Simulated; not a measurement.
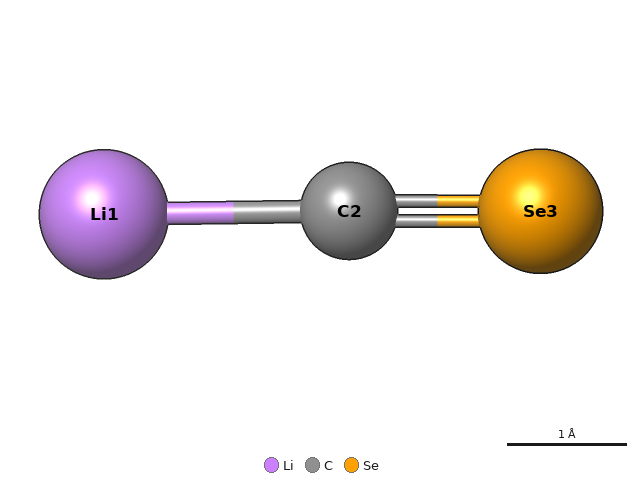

Source: calculation with the program.

Orthographic view. Distant atoms are faded towards the background colour. The species has charge +1 and is a spin singlet. Geometry: atoms displaced at random (about 0.02 Å) from a stationary point of PBE0-D4.

Write a Z-matrix (Å, degrees) in the order of the atom numbers, with these reference atoms: 2 to 1; 3 to 2, 1.

```
Li 
C    1   2.082
Se   2   1.626   1   179.1
```

Run time: the PBE-D4/def2-TZVPP run behind this (3 atoms in its input) needed 0.5 s (wall time) on 2 threads of Intel Xeon 6975P-C. The host was shared, so the time is rough. The program was a development build.
